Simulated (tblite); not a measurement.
**C2H10B4Si: relaxed scan**

C2H10B4Si, computed with GFN2-xTB relaxed scan under a harmonic restraint, gas phase (tblite 0.8.0).

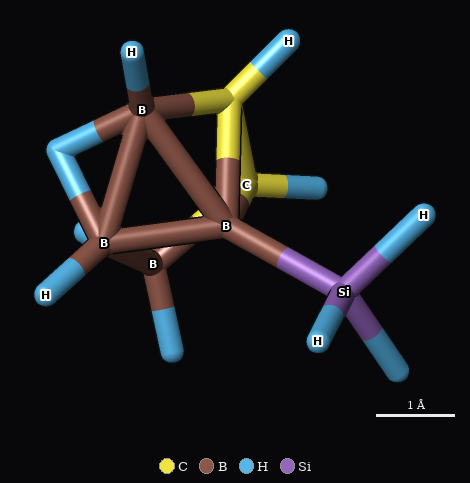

**Figure 1.** The input geometry (stick view, seen at a tilt). Bond lengths as drawn: B–B 1.62 to 1.89 Å, B–C 1.54 to 1.80 Å, B–H 1.16 to 1.36 Å, B–Si 1.95 Å, C–C 1.41 Å, C–H 1.08 to 1.09 Å and H–Si 1.47 to 1.48 Å.

## Input file
```
{"job": {"xc": "GFN2-xTB", "basis": "xTB", "coordinate": [["d", [15, 3], 1], ["d", [7, 3], -1]], "kind": "drive"}, "charge": 0, "multiplicity": 1}
C     -1.102822    -0.849667    -0.400246
B     -1.607943     0.488553     0.293006
B      0.455960     0.766203    -1.507525
B     -0.079533     1.564432     0.007543
B      0.242879    -0.009040     0.191709
C     -0.185687    -0.627286    -1.443284
H     -1.421310    -1.860459    -0.177623
H     -1.866741     0.458316     1.425625
H      1.382703     0.999605    -2.189215
H      0.163235     2.584625     0.520962
Si     1.363145    -0.967346     1.473602
H      2.385583    -0.129147     2.124289
H      2.125064    -2.047008     0.809319
H      0.644541    -1.635407     2.570760
H      0.213371    -1.483079    -1.980197
H     -2.467952     0.992122    -0.399325
H     -0.294908     1.775685    -1.318107
```

The first line tells a small driver script what to run in tblite; the rest is the geometry in Å.

Launched with:
```bash
OMP_NUM_THREADS=1 python <driver script> task.json out
```

## What the program printed
```
point  coordinate     E/eV
  0      0.062     -433.95473
  1      0.261     -433.83889
  2      0.423     -433.78928
  3      0.585     -433.73589
  4      0.745     -433.67840
  5      0.910     -433.62474
  6      1.082     -433.58907
  7      1.259     -434.46563
```

## Summary

```json
{"quantity": "outcome", "value": "converged"}
{"quantity": "hardware", "value": "1 CPU thread, shared host"}
{"quantity": "wall time", "value": "2.2 s"}
{"quantity": "peak memory", "value": "0.18 GiB"}
```

Hardware used: one thread of Arm Neoverse V1. The machine was shared with other jobs.
